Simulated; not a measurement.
# Neighbours in LaBi, shell by shell

LaBi (space group Pm3̄m, No. 221), a = 3.981 Å. The picture shows the structure after relaxing cell and atoms with PBEsol.

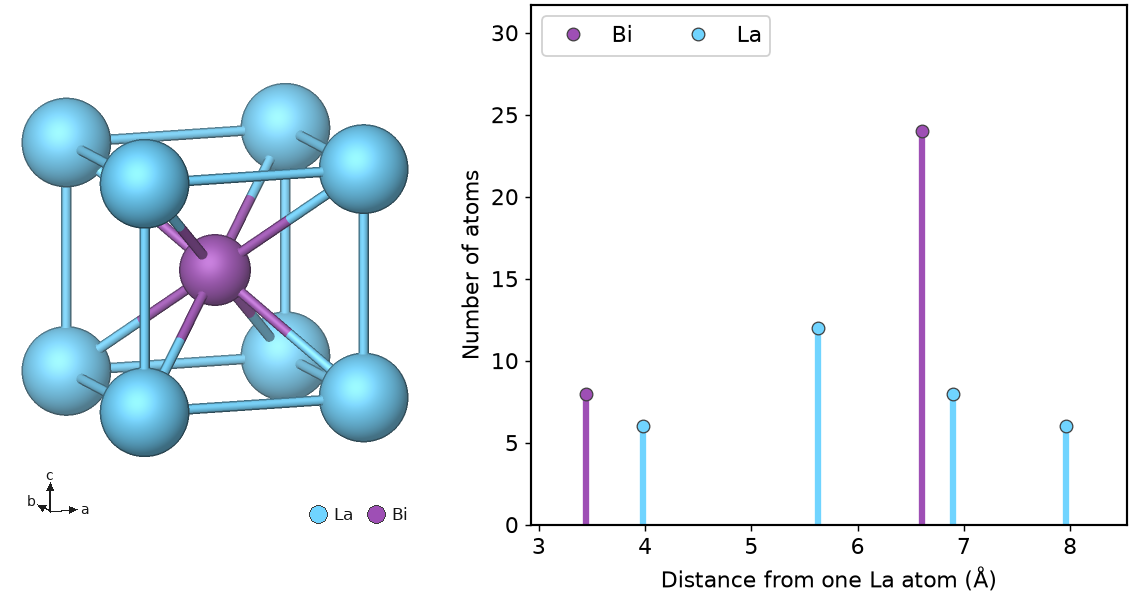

Counting outward from one La, the atoms come in shells: 8 Bi at 3.45 Å, 6 La at 3.98 Å, 12 La at 5.63 Å and 24 Bi at 6.60 Å. These are the distances at which a pair distribution function of the crystal peaks. The nearest other La atoms lie 3.98 Å away, 1.15 times as far as the first shell.

```
distance (Å)  element  atoms
       3.448       Bi      8
       3.981       La      6
       5.630       La     12
       6.602       Bi     24
       6.895       La      8
       7.962       La      6
```

The structure was constructed for the calculation and doesn't come from an experiment.

The run (cell relaxation, PBEsol, LaBi, 2 atoms, k-mesh 12×12×12, cutoff 420 eV) took 5.5 s on 4 threads of Arm Neoverse V2, shared host.
